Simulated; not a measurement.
Si₂PH₉O: molecular dynamics (part 1 of 3)

Si₂PH₉O, computed with RHF/6-31G*.

It belongs to a series of runs on one base structure; here: dynamics from the highest image of the converged band. Figures and captions count atoms from 1; the log counts them from 0 in places.

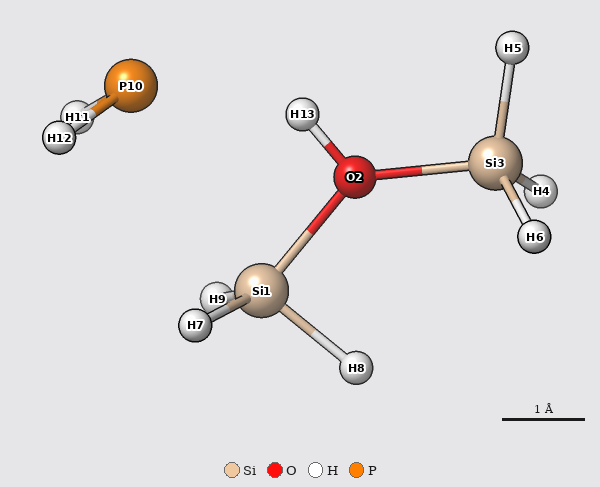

Fig. 1: The structure as given in the input (ball-and-stick view, seen at a tilt; atoms are numbered from 1 in the order of the input).

**Input file**
```yaml
crystal:
  periodic: [false, false, false]
  atoms:
    - { symbol: Si, position_ang: [-0.087933, -0.301347, 0.070481] }
    - { symbol: O, position_ang: [-0.345289, -0.675006, 1.834563] }
    - { symbol: Si, position_ang: [-1.440613, -0.126642, 3.049734] }
    - { symbol: H, position_ang: [-2.793058, -0.497022, 2.631495] }
    - { symbol: H, position_ang: [-1.02276, -0.833746, 4.260438] }
    - { symbol: H, position_ang: [-1.279989, 1.322096, 3.165079] }
    - { symbol: H, position_ang: [1.142782, 0.412515, -0.257644] }
    - { symbol: H, position_ang: [-1.126071, 0.767058, 0.151029] }
    - { symbol: H, position_ang: [-0.639912, -1.2621, -0.881081] }
    - { symbol: P, position_ang: [1.726899, -2.527952, 0.824543] }
    - { symbol: H, position_ang: [1.298892, -3.222724, -0.31814] }
    - { symbol: H, position_ang: [2.791123, -1.843046, 0.216459] }
    - { symbol: H, position_ang: [0.303933, -1.422884, 1.962044] }
basis:
  gaussian: { orbitals: "6-31G*" }
hamiltonian:
  xc: hf
md:
  timestep: 0.5
  n_steps: 200
  ensemble: nve
  temperature: 300.0
  initial_velocities: maxwell_boltzmann
  seed: 3012
```

Run as:
```bash
dft run input.yaml --threads 1 --pin off --max-ram 2048MiB --backend cpu --events-out ev --progress --plain --runs-dir out
```

**The program's output**
```
Engine: dft, aarch64-unknown-linux-gnu
Functional definition: HF
  exchange = exact_x
  correlation = 0
967 factors; integrals over basis functions are off by at most 6.6e-4 eV
mean field evaluation 1: about -27170.6153 eV, gradient 2.7e1 eV
mean field evaluation 2: about -27170.7083 eV, gradient 2.7e1 eV
mean field evaluation 4: about -27172.9280 eV, gradient 3.8e0 eV
mean field evaluation 8: about -27172.9736 eV, gradient 1.4e-1 eV
mean field -27172.97376145 eV, -998.5883672301 hartree, gradient 1.2e-5 eV, S^2 0.000000; 0 other end points of the search recorded, 0 dependent functions left out
the calculation of the forces begins
reference -27172.97376145 eV, -998.5883672301 hartree; 30, 30 occupied and 60, 60 virtual orbitals, 967 factors
md step     0: t =     0.00 fs  T =   300.0 K  F+E_penalty+E_count = -27172.97376145 eV  E_kin = 0.426558 eV  conserved = -27172.54720345 eV  (33 SCF iters)
these checks for a lower state are left out or cut short: starts, cluster_reference, orbital_swaps, neighbouring_geometries, increment
967 factors; integrals over basis functions are off by at most 6.8e-4 eV
mean field evaluation 16: about -27172.9613 eV, gradient 2.9e-4 eV
mean field -27172.96128700 eV, -998.5879088026 hartree, gradient 2.1e-5 eV, S^2 0.000000; 0 other end points of the search recorded, 0 dependent functions left out
the calculation of the forces begins
reference -27172.96128700 eV, -998.5879088026 hartree; 30, 30 occupied and 60, 60 virtual orbitals, 967 factors
md step     1: t =     0.50 fs  T =   291.3 K  F+E_penalty+E_count = -27172.96128700 eV  E_kin = 0.414197 eV  conserved = -27172.54709009 eV  (30 SCF iters)
[... from here on the SCF iterations and repeated set-up lines of each step are left out, up to the last step ...]
md step     2: t =     1.00 fs  T =   266.8 K  F+E_penalty+E_count = -27172.92600687 eV  E_kin = 0.379354 eV  conserved = -27172.54665252 eV  (30 SCF iters)
md step     3: t =     1.50 fs  T =   231.4 K  F+E_penalty+E_count = -27172.87501431 eV  E_kin = 0.329048 eV  conserved = -27172.54596596 eV  (31 SCF iters)
md step     4: t =     2.00 fs  T =   192.7 K  F+E_penalty+E_count = -27172.81922427 eV  E_kin = 0.274033 eV  conserved = -27172.54519158 eV  (25 SCF iters)
md step     5: t =     2.50 fs  T =   159.1 K  F+E_penalty+E_count = -27172.77082205 eV  E_kin = 0.226279 eV  conserved = -27172.54454350 eV  (25 SCF iters)
md step     6: t =     3.00 fs  T =   137.7 K  F+E_penalty+E_count = -27172.73994762 eV  E_kin = 0.195733 eV  conserved = -27172.54421511 eV  (25 SCF iters)
md step     7: t =     3.50 fs  T =   131.8 K  F+E_penalty+E_count = -27172.73174828 eV  E_kin = 0.187455 eV  conserved = -27172.54429365 eV  (25 SCF iters)
md step     8: t =     4.00 fs  T =   140.9 K  F+E_penalty+E_count = -27172.74504906 eV  E_kin = 0.200328 eV  conserved = -27172.54472130 eV  (25 SCF iters)
md step     9: t =     4.50 fs  T =   160.3 K  F+E_penalty+E_count = -27172.77320379 eV  E_kin = 0.227872 eV  conserved = -27172.54533152 eV  (26 SCF iters)
md step    10: t =     5.00 fs  T =   183.3 K  F+E_penalty+E_count = -27172.80660163 eV  E_kin = 0.260667 eV  conserved = -27172.54593414 eV  (26 SCF iters)
md step    11: t =     5.50 fs  T =   203.4 K  F+E_penalty+E_count = -27172.83559593 eV  E_kin = 0.289207 eV  conserved = -27172.54638859 eV  (26 SCF iters)
md step    12: t =     6.00 fs  T =   215.3 K  F+E_penalty+E_count = -27172.85274381 eV  E_kin = 0.306113 eV  conserved = -27172.54663091 eV  (31 SCF iters)
md step    13: t =     6.50 fs  T =   216.1 K  F+E_penalty+E_count = -27172.85390582 eV  E_kin = 0.307246 eV  conserved = -27172.54665949 eV  (31 SCF iters)
md step    14: t =     7.00 fs  T =   205.3 K  F+E_penalty+E_count = -27172.83838316 eV  E_kin = 0.291881 eV  conserved = -27172.54650244 eV  (31 SCF iters)
md step    15: t =     7.50 fs  T =   184.5 K  F+E_penalty+E_count = -27172.80853550 eV  E_kin = 0.262339 eV  conserved = -27172.54619663 eV  (26 SCF iters)
md step    16: t =     8.00 fs  T =   157.1 K  F+E_penalty+E_count = -27172.76920636 eV  E_kin = 0.223426 eV  conserved = -27172.54578080 eV  (26 SCF iters)
md step    17: t =     8.50 fs  T =   127.8 K  F+E_penalty+E_count = -27172.72705155 eV  E_kin = 0.181745 eV  conserved = -27172.54530648 eV  (25 SCF iters)
md step    18: t =     9.00 fs  T =   101.8 K  F+E_penalty+E_count = -27172.68966060 eV  E_kin = 0.144815 eV  conserved = -27172.54484544 eV  (25 SCF iters)
md step    19: t =     9.50 fs  T =    84.3 K  F+E_penalty+E_count = -27172.66436740 eV  E_kin = 0.119879 eV  conserved = -27172.54448863 eV  (25 SCF iters)
md step    20: t =    10.00 fs  T =    79.1 K  F+E_penalty+E_count = -27172.65680792 eV  E_kin = 0.112483 eV  conserved = -27172.54432469 eV  (25 SCF iters)
md step    21: t =    10.50 fs  T =    88.0 K  F+E_penalty+E_count = -27172.66954334 eV  E_kin = 0.125133 eV  conserved = -27172.54441016 eV  (25 SCF iters)
md step    22: t =    11.00 fs  T =   110.0 K  F+E_penalty+E_count = -27172.70120310 eV  E_kin = 0.156459 eV  conserved = -27172.54474440 eV  (24 SCF iters)
md step    23: t =    11.50 fs  T =   141.5 K  F+E_penalty+E_count = -27172.74651223 eV  E_kin = 0.201246 eV  conserved = -27172.54526599 eV  (25 SCF iters)
md step    24: t =    12.00 fs  T =   176.8 K  F+E_penalty+E_count = -27172.79726090 eV  E_kin = 0.251390 eV  conserved = -27172.54587054 eV  (34 SCF iters)
md step    25: t =    12.50 fs  T =   209.2 K  F+E_penalty+E_count = -27172.84395436 eV  E_kin = 0.297518 eV  conserved = -27172.54643660 eV  (25 SCF iters)
md step    26: t =    13.00 fs  T =   232.7 K  F+E_penalty+E_count = -27172.87773656 eV  E_kin = 0.330886 eV  conserved = -27172.54685072 eV  (31 SCF iters)
md step    27: t =    13.50 fs  T =   242.8 K  F+E_penalty+E_count = -27172.89220813 eV  E_kin = 0.345188 eV  conserved = -27172.54701993 eV  (31 SCF iters)
md step    28: t =    14.00 fs  T =   237.7 K  F+E_penalty+E_count = -27172.88487916 eV  E_kin = 0.337989 eV  conserved = -27172.54689028 eV  (31 SCF iters)
md step    29: t =    14.50 fs  T =   219.1 K  F+E_penalty+E_count = -27172.85799319 eV  E_kin = 0.311530 eV  conserved = -27172.54646360 eV  (31 SCF iters)
md step    30: t =    15.00 fs  T =   191.7 K  F+E_penalty+E_count = -27172.81842954 eV  E_kin = 0.272611 eV  conserved = -27172.54581888 eV  (31 SCF iters)
md step    31: t =    15.50 fs  T =   162.7 K  F+E_penalty+E_count = -27172.77639614 eV  E_kin = 0.231282 eV  conserved = -27172.54511430 eV  (30 SCF iters)
md step    32: t =    16.00 fs  T =   139.5 K  F+E_penalty+E_count = -27172.74292511 eV  E_kin = 0.198372 eV  conserved = -27172.54455287 eV  (26 SCF iters)
md step    33: t =    16.50 fs  T =   128.3 K  F+E_penalty+E_count = -27172.72674847 eV  E_kin = 0.182442 eV  conserved = -27172.54430636 eV  (25 SCF iters)
md step    34: t =    17.00 fs  T =   131.7 K  F+E_penalty+E_count = -27172.73168346 eV  E_kin = 0.187245 eV  conserved = -27172.54443856 eV  (26 SCF iters)
md step    35: t =    17.50 fs  T =   148.2 K  F+E_penalty+E_count = -27172.75565325 eV  E_kin = 0.210774 eV  conserved = -27172.54487895 eV  (26 SCF iters)
md step    36: t =    18.00 fs  T =   173.2 K  F+E_penalty+E_count = -27172.79173187 eV  E_kin = 0.246267 eV  conserved = -27172.54546526 eV  (26 SCF iters)
md step    37: t =    18.50 fs  T =   200.1 K  F+E_penalty+E_count = -27172.83059338 eV  E_kin = 0.284569 eV  conserved = -27172.54602486 eV  (26 SCF iters)
md step    38: t =    19.00 fs  T =   222.8 K  F+E_penalty+E_count = -27172.86318725 eV  E_kin = 0.316751 eV  conserved = -27172.54643597 eV  (31 SCF iters)
md step    39: t =    19.50 fs  T =   236.3 K  F+E_penalty+E_count = -27172.88268969 eV  E_kin = 0.336042 eV  conserved = -27172.54664720 eV  (31 SCF iters)
md step    40: t =    20.00 fs  T =   238.2 K  F+E_penalty+E_count = -27172.88541191 eV  E_kin = 0.338752 eV  conserved = -27172.54665952 eV  (31 SCF iters)
md step    41: t =    20.50 fs  T =   228.1 K  F+E_penalty+E_count = -27172.87089104 eV  E_kin = 0.324393 eV  conserved = -27172.54649760 eV  (31 SCF iters)
md step    42: t =    21.00 fs  T =   207.7 K  F+E_penalty+E_count = -27172.84156011 eV  E_kin = 0.295369 eV  conserved = -27172.54619118 eV  (31 SCF iters)
md step    43: t =    21.50 fs  T =   180.4 K  F+E_penalty+E_count = -27172.80226433 eV  E_kin = 0.256489 eV  conserved = -27172.54577508 eV  (26 SCF iters)
md step    44: t =    22.00 fs  T =   150.8 K  F+E_penalty+E_count = -27172.75965527 eV  E_kin = 0.214357 eV  conserved = -27172.54529865 eV  (26 SCF iters)
md step    45: t =    22.50 fs  T =   124.1 K  F+E_penalty+E_count = -27172.72134579 eV  E_kin = 0.176512 eV  conserved = -27172.54483333 eV  (25 SCF iters)
md step    46: t =    23.00 fs  T =   105.7 K  F+E_penalty+E_count = -27172.69472817 eV  E_kin = 0.150258 eV  conserved = -27172.54447062 eV  (25 SCF iters)
md step    47: t =    23.50 fs  T =    99.3 K  F+E_penalty+E_count = -27172.68553087 eV  E_kin = 0.141233 eV  conserved = -27172.54429772 eV  (25 SCF iters)
md step    48: t =    24.00 fs  T =   107.0 K  F+E_penalty+E_count = -27172.69645410 eV  E_kin = 0.152084 eV  conserved = -27172.54436999 eV  (25 SCF iters)
md step    49: t =    24.50 fs  T =   127.8 K  F+E_penalty+E_count = -27172.72633737 eV  E_kin = 0.181653 eV  conserved = -27172.54468448 eV  (34 SCF iters)
md step    50: t =    25.00 fs  T =   158.3 K  F+E_penalty+E_count = -27172.77023295 eV  E_kin = 0.225059 eV  conserved = -27172.54517432 eV  (26 SCF iters)
md step    51: t =    25.50 fs  T =   193.2 K  F+E_penalty+E_count = -27172.82045066 eV  E_kin = 0.274720 eV  conserved = -27172.54573020 eV  (26 SCF iters)
md step    52: t =    26.00 fs  T =   226.5 K  F+E_penalty+E_count = -27172.86828673 eV  E_kin = 0.322060 eV  conserved = -27172.54622713 eV  (32 SCF iters)
md step    53: t =    26.50 fs  T =   252.8 K  F+E_penalty+E_count = -27172.90599506 eV  E_kin = 0.359442 eV  conserved = -27172.54655293 eV  (32 SCF iters)
md step    54: t =    27.00 fs  T =   268.6 K  F+E_penalty+E_count = -27172.92857973 eV  E_kin = 0.381958 eV  conserved = -27172.54662147 eV  (32 SCF iters)
md step    55: t =    27.50 fs  T =   273.4 K  F+E_penalty+E_count = -27172.93515726 eV  E_kin = 0.388773 eV  conserved = -27172.54638404 eV  (31 SCF iters)
md step    56: t =    28.00 fs  T =   270.0 K  F+E_penalty+E_count = -27172.92972037 eV  E_kin = 0.383885 eV  conserved = -27172.54583546 eV  (31 SCF iters)
md step    57: t =    28.50 fs  T =   264.5 K  F+E_penalty+E_count = -27172.92115459 eV  E_kin = 0.376123 eV  conserved = -27172.54503145 eV  (31 SCF iters)
md step    58: t =    29.00 fs  T =   266.0 K  F+E_penalty+E_count = -27172.92230629 eV  E_kin = 0.378214 eV  conserved = -27172.54409193 eV  (31 SCF iters)
md step    59: t =    29.50 fs  T =   284.8 K  F+E_penalty+E_count = -27172.94807359 eV  E_kin = 0.404889 eV  conserved = -27172.54318492 eV  (30 SCF iters)
md step    60: t =    30.00 fs  T =   330.8 K  F+E_penalty+E_count = -27173.01285865 eV  E_kin = 0.470383 eV  conserved = -27172.54247614 eV  (31 SCF iters)
md step    61: t =    30.50 fs  T =   412.2 K  F+E_penalty+E_count = -27173.12812898 eV  E_kin = 0.586042 eV  conserved = -27172.54208722 eV  (31 SCF iters)
md step    62: t =    31.00 fs  T =   533.5 K  F+E_penalty+E_count = -27173.30070203 eV  E_kin = 0.758585 eV  conserved = -27172.54211746 eV  (31 SCF iters)
md step    63: t =    31.50 fs  T =   695.4 K  F+E_penalty+E_count = -27173.53145737 eV  E_kin = 0.988717 eV  conserved = -27172.54274068 eV  (30 SCF iters)
md step    64: t =    32.00 fs  T =   892.3 K  F+E_penalty+E_count = -27173.81305177 eV  E_kin = 1.268729 eV  conserved = -27172.54432239 eV  (30 SCF iters)
md step    65: t =    32.50 fs  T =  1109.5 K  F+E_penalty+E_count = -27174.12495711 eV  E_kin = 1.577517 eV  conserved = -27172.54744050 eV  (29 SCF iters)
md step    66: t =    33.00 fs  T =  1317.2 K  F+E_penalty+E_count = -27174.42564434 eV  E_kin = 1.872945 eV  conserved = -27172.55269941 eV  (29 SCF iters)
md step    67: t =    33.50 fs  T =  1466.4 K  F+E_penalty+E_count = -27174.64517166 eV  E_kin = 2.085005 eV  conserved = -27172.56016635 eV  (29 SCF iters)
md step    68: t =    34.00 fs  T =  1490.8 K  F+E_penalty+E_count = -27174.68777057 eV  E_kin = 2.119744 eV  conserved = -27172.56802626 eV  (29 SCF iters)
md step    69: t =    34.50 fs  T =  1332.4 K  F+E_penalty+E_count = -27174.46504938 eV  E_kin = 1.894513 eV  conserved = -27172.57053612 eV  (29 SCF iters)
md step    70: t =    35.00 fs  T =  1002.5 K  F+E_penalty+E_count = -27173.98453021 eV  E_kin = 1.425358 eV  conserved = -27172.55917179 eV  (30 SCF iters)
md step    71: t =    35.50 fs  T =   649.8 K  F+E_penalty+E_count = -27173.45932725 eV  E_kin = 0.923868 eV  conserved = -27172.53545947 eV  (29 SCF iters)
md step    72: t =    36.00 fs  T =   513.7 K  F+E_penalty+E_count = -27173.25349785 eV  E_kin = 0.730477 eV  conserved = -27172.52302133 eV  (32 SCF iters)
md step    73: t =    36.50 fs  T =   709.2 K  F+E_penalty+E_count = -27173.54629977 eV  E_kin = 1.008316 eV  conserved = -27172.53798338 eV  (29 SCF iters)
md step    74: t =    37.00 fs  T =  1098.4 K  F+E_penalty+E_count = -27174.12213276 eV  E_kin = 1.561757 eV  conserved = -27172.56037549 eV  (29 SCF iters)
md step    75: t =    37.50 fs  T =  1450.4 K  F+E_penalty+E_count = -27174.63149835 eV  E_kin = 2.062278 eV  conserved = -27172.56922052 eV  (29 SCF iters)
md step    76: t =    38.00 fs  T =  1639.3 K  F+E_penalty+E_count = -27174.89656884 eV  E_kin = 2.330882 eV  conserved = -27172.56568637 eV  (28 SCF iters)
md step    77: t =    38.50 fs  T =  1666.1 K  F+E_penalty+E_count = -27174.92722754 eV  E_kin = 2.368891 eV  conserved = -27172.55833633 eV  (28 SCF iters)
md step    78: t =    39.00 fs  T =  1586.3 K  F+E_penalty+E_count = -27174.80758072 eV  E_kin = 2.255460 eV  conserved = -27172.55212037 eV  (28 SCF iters)
md step    79: t =    39.50 fs  T =  1455.8 K  F+E_penalty+E_count = -27174.61817488 eV  E_kin = 2.069952 eV  conserved = -27172.54822305 eV  (29 SCF iters)
md step    80: t =    40.00 fs  T =  1312.3 K  F+E_penalty+E_count = -27174.41206432 eV  E_kin = 1.865838 eV  conserved = -27172.54622648 eV  (29 SCF iters)
md step    81: t =    40.50 fs  T =  1175.8 K  F+E_penalty+E_count = -27174.21723651 eV  E_kin = 1.671861 eV  conserved = -27172.54537541 eV  (29 SCF iters)
md step    82: t =    41.00 fs  T =  1055.7 K  F+E_penalty+E_count = -27174.04606903 eV  E_kin = 1.501041 eV  conserved = -27172.54502806 eV  (29 SCF iters)
md step    83: t =    41.50 fs  T =   956.1 K  F+E_penalty+E_count = -27173.90412472 eV  E_kin = 1.359375 eV  conserved = -27172.54474963 eV  (29 SCF iters)
md step    84: t =    42.00 fs  T =   880.5 K  F+E_penalty+E_count = -27173.79626689 eV  E_kin = 1.251956 eV  conserved = -27172.54431077 eV  (29 SCF iters)
md step    85: t =    42.50 fs  T =   834.3 K  F+E_penalty+E_count = -27173.72987679 eV  E_kin = 1.186206 eV  conserved = -27172.54367125 eV  (29 SCF iters)
md step    86: t =    43.00 fs  T =   824.5 K  F+E_penalty+E_count = -27173.71531310 eV  E_kin = 1.172353 eV  conserved = -27172.54296012 eV  (29 SCF iters)
md step    87: t =    43.50 fs  T =   859.1 K  F+E_penalty+E_count = -27173.76388255 eV  E_kin = 1.221454 eV  conserved = -27172.54242893 eV  (29 SCF iters)
md step    88: t =    44.00 fs  T =   943.6 K  F+E_penalty+E_count = -27173.88403845 eV  E_kin = 1.341677 eV  conserved = -27172.54236175 eV  (29 SCF iters)
md step    89: t =    44.50 fs  T =  1079.0 K  F+E_penalty+E_count = -27174.07715393 eV  E_kin = 1.534188 eV  conserved = -27172.54296586 eV  (29 SCF iters)
md step    90: t =    45.00 fs  T =  1259.0 K  F+E_penalty+E_count = -27174.33440263 eV  E_kin = 1.790071 eV  conserved = -27172.54433124 eV  (29 SCF iters)
md step    91: t =    45.50 fs  T =  1469.1 K  F+E_penalty+E_count = -27174.63540540 eV  E_kin = 2.088915 eV  conserved = -27172.54649042 eV  (29 SCF iters)
md step    92: t =    46.00 fs  T =  1686.8 K  F+E_penalty+E_count = -27174.94789739 eV  E_kin = 2.398363 eV  conserved = -27172.54953463 eV  (29 SCF iters)
md step    93: t =    46.50 fs  T =  1880.2 K  F+E_penalty+E_count = -27175.22704863 eV  E_kin = 2.673438 eV  conserved = -27172.55361081 eV  (29 SCF iters)
md step    94: t =    47.00 fs  T =  2008.9 K  F+E_penalty+E_count = -27175.41489186 eV  E_kin = 2.856330 eV  conserved = -27172.55856210 eV  (29 SCF iters)
md step    95: t =    47.50 fs  T =  2027.3 K  F+E_penalty+E_count = -27175.44549711 eV  E_kin = 2.882482 eV  conserved = -27172.56301473 eV  (32 SCF iters)
md step    96: t =    48.00 fs  T =  1902.7 K  F+E_penalty+E_count = -27175.26870950 eV  E_kin = 2.705370 eV  conserved = -27172.56333990 eV  (29 SCF iters)
md step    97: t =    48.50 fs  T =  1651.9 K  F+E_penalty+E_count = -27174.90376256 eV  E_kin = 2.348782 eV  conserved = -27172.55498053 eV  (29 SCF iters)
md step    98: t =    49.00 fs  T =  1376.0 K  F+E_penalty+E_count = -27174.49605147 eV  E_kin = 1.956510 eV  conserved = -27172.53954109 eV  (29 SCF iters)
md step    99: t =    49.50 fs  T =  1229.5 K  F+E_penalty+E_count = -27174.27840710 eV  E_kin = 1.748218 eV  conserved = -27172.53018931 eV  (29 SCF iters)
md step   100: t =    50.00 fs  T =  1299.5 K  F+E_penalty+E_count = -27174.38500433 eV  E_kin = 1.847768 eV  conserved = -27172.53723676 eV  (29 SCF iters)
md step   101: t =    50.50 fs  T =  1522.1 K  F+E_penalty+E_count = -27174.71613571 eV  E_kin = 2.164244 eV  conserved = -27172.55189129 eV  (29 SCF iters)
md step   102: t =    51.00 fs  T =  1752.8 K  F+E_penalty+E_count = -27175.05267816 eV  E_kin = 2.492248 eV  conserved = -27172.56042992 eV  (29 SCF iters)
md step   103: t =    51.50 fs  T =  1889.9 K  F+E_penalty+E_count = -27175.24754240 eV  E_kin = 2.687194 eV  conserved = -27172.56034852 eV  (29 SCF iters)
md step   104: t =    52.00 fs  T =  1913.3 K  F+E_penalty+E_count = -27175.27660449 eV  E_kin = 2.720446 eV  conserved = -27172.55615874 eV  (29 SCF iters)
md step   105: t =    52.50 fs  T =  1851.4 K  F+E_penalty+E_count = -27175.18410510 eV  E_kin = 2.632420 eV  conserved = -27172.55168467 eV  (28 SCF iters)
md step   106: t =    53.00 fs  T =  1742.6 K  F+E_penalty+E_count = -27175.02627248 eV  E_kin = 2.477788 eV  conserved = -27172.54848491 eV  (29 SCF iters)
```

Cost: the run behind this (13 atoms in its input) took 7.4 min of wall time on one thread of Arm Neoverse V1, with a peak memory of 0.17 GiB. The host was shared, so the time is rough. The program was a development build.
